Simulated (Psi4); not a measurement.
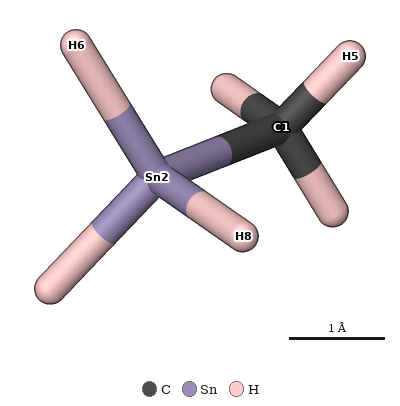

Fig. 1: The input geometry (stick view, seen at a tilt; atoms are numbered from 1 in the order of the input). Sticks mark near contacts. Bond lengths as drawn: C–H 1.09 Å, C–Sn 2.14 Å and H–Sn 1.71 Å.

## CH$_{6}$Sn: single-point calculation

CH$_{6}$Sn, computed with TPSSh/def2-TZVP, RKS, core potentials def2 (Psi4 1.11).

The geometry comes from this level: PBE0-D4/def2-TZVP.

**Input (input.in)**
```
memory 1.6 GB

molecule mol {
  0 1
  C      1.094500     0.367400    -0.110600
  Sn    -0.919400    -0.329100     0.082100
  H      1.300500     0.627700    -1.148800
  H      1.789300    -0.411200     0.204000
  H      1.244600     1.249200     0.512300
  H     -2.012000     0.886800    -0.417500
  H     -1.156700    -1.716400    -0.887800
  H     -1.248700    -0.731500     1.710400
  symmetry c1
}

set basis def2-TZVP
set scf_type df
set guess huckel

E, wfn = energy('tpssh', return_wfn=True)
print_variables()
```

Hardware: 1 thread of AMD EPYC (Zen 3), 192 GiB of memory available, shared host.

Launched with:
```bash
psi4 input.in input.out -n 1
```

**The program's output**
```
Psi4 1.11 release

   => Loading Basis Set <=

    Name: DEF2-TZVP
    Role: ORBITAL
    Keyword: BASIS

    !!!  WARNING: ECP capability is in beta. Please check occupations closely.  !!!

         ---------------------------------------------------------
                                   SCF
                              RKS Reference
                        1 Threads,   1525 MiB Core
         ---------------------------------------------------------

  ==> Geometry <==

    Molecular point group: c1
    Full point group: C1

    Geometry (in Angstrom), charge = 0, multiplicity = 1:

       Center              X                  Y                   Z               Mass
    ------------   -----------------  -----------------  -----------------  -----------------
         C            1.799018529992     0.622183451728    -0.172138300423    12.000000000000
         SN          -0.214881470008    -0.074316548272     0.020561699577   119.902201630000
         H            2.005018529992     0.882483451728    -1.210338300423     1.007825032230
         H            2.493818529992    -0.156416548272     0.142461699577     1.007825032230
         H            1.949118529992     1.503983451728     0.450761699577     1.007825032230
         H           -1.307481470008     1.141583451728    -0.479038300423     1.007825032230
         H           -0.452181470008    -1.461616548272    -0.949338300423     1.007825032230
         H           -0.544181470008    -0.476716548272     1.648861699577     1.007825032230

  Running in c1 symmetry.

  Rotational constants: A =      1.53769  B =      0.22983  C =      0.22983 [cm^-1]
  Rotational constants: A =  46098.65174  B =   6890.18578  C =   6890.16925 [MHz]
  Nuclear repulsion =   80.491966809413057

  Charge       = 0
  Multiplicity = 1
  Electrons    = 34
  Nalpha       = 17
  Nbeta        = 17

  ==> Algorithm <==

  SCF Algorithm Type is DF.
  DIIS enabled.
  MOM disabled.
  Fractional occupation disabled.
  Guess Type is HUCKEL.
  Energy threshold   = 1.00e-06
  Density threshold  = 1.00e-06
  Integral threshold = 1.00e-12

  ==> Primary Basis <==

  Basis Set: DEF2-TZVP
    Blend: DEF2-TZVP
    Number of shells: 51
    Number of basis functions: 117
    Number of Cartesian functions: 131
    Spherical Harmonics?: true
    Max angular momentum: 3

  Core potential: DEF2-TZVP
    Number of shells: 4
    Number of ECP primitives: 18
    Number of ECP core electrons: 28
    Max angular momentum: 3

  ==> DFT Potential <==

   => LibXC <=

    Version 7.1.2

   => Composite Functional: TPSSH <=

    TPSSh Hyb-GGA Exchange-Correlation Functional

    Deriv               =              1
    GGA                 =           TRUE
    Meta                =           TRUE

    Exchange Hybrid     =           TRUE
    MP2 Hybrid          =          FALSE

   => Exchange Functionals <=

    0.9000   Tao, Perdew, Staroverov & Scuseria

   => Exact (HF) Exchange <=

    0.1000               HF

   => Correlation Functionals <=

    1.0000   Tao, Perdew, Staroverov & Scuseria

   => LibXC Density Thresholds  <==

    XC_HYB_MGGA_XC_TPSSH:  1.00E-15

   => Molecular Quadrature <=

    Radial Scheme          =       TREUTLER
    Pruning Scheme         =           NONE
    Nuclear Scheme         =       TREUTLER

    Blocking Scheme        =         OCTREE
    BS radius alpha        =              1
    Pruning alpha          =              1
    Radial Points          =             75
    Spherical Points       =            302
    Total Points           =         174336
    Total Blocks           =           1353
    Max Points             =            256
    Max Functions          =            116
    Weights Tolerance      =       1.00E-15

   => Loading Basis Set <=

    Name: (DEF2-TZVP AUX)
    Role: JKFIT
    Keyword: DF_BASIS_SCF

  ==> Integral Setup <==

  DFHelper Memory: AOs need 0.045 GiB; user supplied 0.045 GiB.
  SCF_SUBTYPE=INCORE selected. In-core MEM_DF algorithm will be used.
  Using in-core AOs.

  ==> MemDFJK: Density-Fitted J/K Matrices <==

    J tasked:                   Yes
    K tasked:                   Yes
    wK tasked:                   No
    Memory [MiB]:                46
    Algorithm:                 Core
    Schwarz Cutoff:           1E-12
    Mask sparsity (%):       0.3214
    Fitting Condition:        1E-10

   => Auxiliary Basis Set <=

  Basis Set: (DEF2-TZVP AUX)
    Blend: DEF2-UNIVERSAL-JKFIT
    Number of shells: 107
    Number of basis functions: 401
    Number of Cartesian functions: 518
    Spherical Harmonics?: true
    Max angular momentum: 5

  Cached 50.0% of DFT collocation blocks in 0.609 [GiB].

  Minimum eigenvalue in the overlap matrix is 1.1083120400E-03.
  Reciprocal condition number of the overlap matrix is 1.5985373148E-04.
    Using symmetric orthogonalization.

  ==> Pre-Iterations <==

 WARNING: Atomic UHF is not converging! Try casting from a smaller basis or call Rob at CCMST.
   -------------------------------------------------------
    Irrep   Nso     Nmo     Nalpha   Nbeta   Ndocc  Nsocc
   -------------------------------------------------------
     A        117     117      17      17      17       0
   -------------------------------------------------------
    Total     117     117      17      17      17       0
   -------------------------------------------------------

  ==> Iterations <==

                           Total Energy        Delta E     RMS |[F,P]|

   @DF-RKS iter   1:  -255.25166969808021   -2.55252e+02   1.29501e-02 DIIS/ADIIS
   @DF-RKS iter   2:  -255.61283797260896   -3.61168e-01   7.05602e-03 DIIS/ADIIS
   @DF-RKS iter   3:  -255.73976011041651   -1.26922e-01   4.96696e-03 DIIS/ADIIS
   @DF-RKS iter   4:  -255.93423461953779   -1.94475e-01   9.79808e-04 DIIS/ADIIS
   @DF-RKS iter   5:  -255.94012258429871   -5.88796e-03   2.00152e-04 DIIS/ADIIS
   @DF-RKS iter   6:  -255.94027664408154   -1.54060e-04   3.69215e-05 DIIS
   @DF-RKS iter   7:  -255.94028632444582   -9.68036e-06   1.50724e-05 DIIS
   @DF-RKS iter   8:  -255.94028747161630   -1.14717e-06   1.93238e-06 DIIS
   @DF-RKS iter   9:  -255.94028749982624   -2.82099e-08   1.81350e-07 DIIS
  Energy and wave function converged.

  ==> Post-Iterations <==

   Electrons on quadrature grid:
      Ntotal   =   33.9999922723 ; deviation = -7.728e-06

    Orbital Energies [Eh]
    ---------------------

    Doubly Occupied:

       1A    -10.109609     2A     -5.010604     3A     -3.363802
       4A     -3.363802     5A     -3.363034     6A     -0.971833
       7A     -0.971832     8A     -0.971504     9A     -0.967528
      10A     -0.967528    11A     -0.673887    12A     -0.483385
      13A     -0.393799    14A     -0.393784    15A     -0.304734
      16A     -0.304730    17A     -0.285611

    Virtual:

      18A      0.000589    19A      0.022385    20A      0.034922
      21A      0.034923    22A      0.076602    23A      0.082785
      24A      0.082788    25A      0.123218    26A      0.123224
      27A      0.138340    28A      0.173027    29A      0.173034
      30A      0.199619    31A      0.255273    32A      0.255288
      33A      0.281074    34A      0.317627    35A      0.317628
      36A      0.372379    37A      0.399831    38A      0.442065
      39A      0.449668    40A      0.449687    41A      0.462576
      42A      0.462583    43A      0.583778    44A      0.612590
      45A      0.612593    46A      0.660954    47A      0.692125
      48A      0.692129    49A      0.714923    50A      0.851198
      51A      0.851207    52A      0.908660    53A      0.941834
      54A      0.941855    55A      0.972474    56A      1.035225
      57A      1.049761    58A      1.049769    59A      1.129552
      60A      1.129563    61A      1.164569    62A      1.164574
      63A      1.242170    64A      1.489712    65A      1.536866
      66A      1.545089    67A      1.545108    68A      1.678007
      69A      1.686165    70A      1.686175    71A      1.753484
      72A      1.753500    73A      1.763169    74A      1.814964
      75A      1.894428    76A      1.894458    77A      2.025266
      78A      2.121595    79A      2.160764    80A      2.160779
      81A      2.245206    82A      2.265894    83A      2.265925
      84A      2.391626    85A      2.395544    86A      2.399922
      87A      2.399988    88A      2.446920    89A      2.451052
      90A      2.451058    91A      2.546481    92A      2.546489
      93A      2.597092    94A      2.597126    95A      2.810787
      96A      2.861611    97A      2.890009    98A      2.890028
      99A      3.096600   100A      3.096652   101A      3.208719
     102A      3.303440   103A      3.303481   104A      3.377182
     105A      3.498931   106A      3.559388   107A      3.559451
     108A      3.817406   109A      4.299558   110A      4.299684
     111A      4.506201   112A     22.186348   113A     36.431297
     114A     36.893747   115A     36.893766   116A     37.064893
     117A    113.616200

    Final Occupation by Irrep:
              A
    DOCC [    17 ]
    NA   [    17 ]
    NB   [    17 ]

  @DF-RKS Final Energy:  -255.94028749982624

   => Energetics <=

    Nuclear Repulsion Energy =             80.4919668094130571
    One-Electron Energy =                -591.2363742488106482
    Two-Electron Energy =                 277.9982459906738086
    DFT Exchange-Correlation Energy =     -23.1941260511024403
    Empirical Dispersion Energy =           0.0000000000000000
    VV10 Nonlocal Energy =                  0.0000000000000000
    Total Energy =                       -255.9402874998262405

Computation Completed

Properties will be evaluated at   0.000000,   0.000000,   0.000000 [a0]

Properties computed using the SCF density matrix

 Multipole Moments:

 ------------------------------------------------------------------------------------
     Multipole            Electronic (a.u.)      Nuclear  (a.u.)        Total (a.u.)
 ------------------------------------------------------------------------------------

 L = 1.  Multiply by 2.5417464519 to convert [e a0] to [Debye]
 Dipole X            :        -18.9893256           19.2956723            0.3063466
 Dipole Y            :         -6.5675475            6.6734494            0.1059020
 Dipole Z            :          1.8170900           -1.8464556           -0.0293656
 Magnitude           :                                                    0.3254625

 ------------------------------------------------------------------------------------

	total time  =         28 seconds =       0.47 minutes

  Variable Map:
  ----------------------------------------------------------------------------
  "CURRENT ENERGY"              =>    -255.940287499826
  "CURRENT REFERENCE ENERGY"    =>    -255.940287499826
  "DD SOLVATION ENERGY"         =>       0.000000000000
  "DFT FUNCTIONAL TOTAL ENERGY" =>    -255.940287499826
  "DFT TOTAL ENERGY"            =>    -255.940287499826
  "DFT VV10 ENERGY"             =>       0.000000000000
  "DFT XC ENERGY"               =>     -23.194126051102
  "GRID ELECTRONS ALPHA"        =>      16.999996136162
  "GRID ELECTRONS BETA"         =>      16.999996136162
  "GRID ELECTRONS TOTAL"        =>      33.999992272324
  "NUCLEAR REPULSION ENERGY"    =>      80.491966809413
  "ONE-ELECTRON ENERGY"         =>    -591.236374248811
  "PCM POLARIZATION ENERGY"     =>       0.000000000000
  "PE ENERGY"                   =>       0.000000000000
  "SCF ITERATION ENERGY"        =>    -255.940287499826
  "SCF ITERATIONS"              =>       9.000000000000
  "SCF TOTAL ENERGY"            =>    -255.940287499826
  "TWO-ELECTRON ENERGY"         =>     277.998245990674
  "XC GRID RADIAL POINTS"       =>      75.000000000000
  "XC GRID SPHERICAL POINTS"    =>     302.000000000000
  "XC GRID TOTAL POINTS"        =>  174336.000000000000

  Array Variable Map:
  ----------------------------------------------------------------------------
  "CURRENT DIPOLE"              =>       0.306346609524 ... -0.029365576391 1 by 3
  "SCF DIPOLE"                  =>       0.306346609524 ... -0.029365576391 1 by 3
  "SCF TOTAL ENERGIES"          =>    -255.251669698080 ... -255.940287499826 1 by 9

    Psi4 run time: 0:00:27.50
```

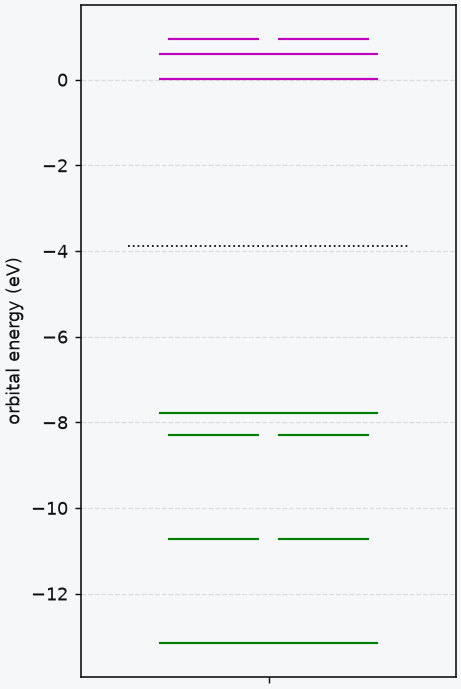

Fig. 2: Orbital energies near the frontier; the dotted line parts filled from empty levels, and levels within 0.02 eV of each other stand side by side. Highest filled −7.77 eV, lowest empty 0.02 eV, 7.79 eV apart.

**Key numbers**

```tsv
quantity	value
outcome	converged
total energy	−255.940287 hartree
basis functions	117
HOMO	−7.77 eV
LUMO	0.02 eV
dipole moment	0.83 D
wall time	29 s
peak memory	0.87 GiB
```
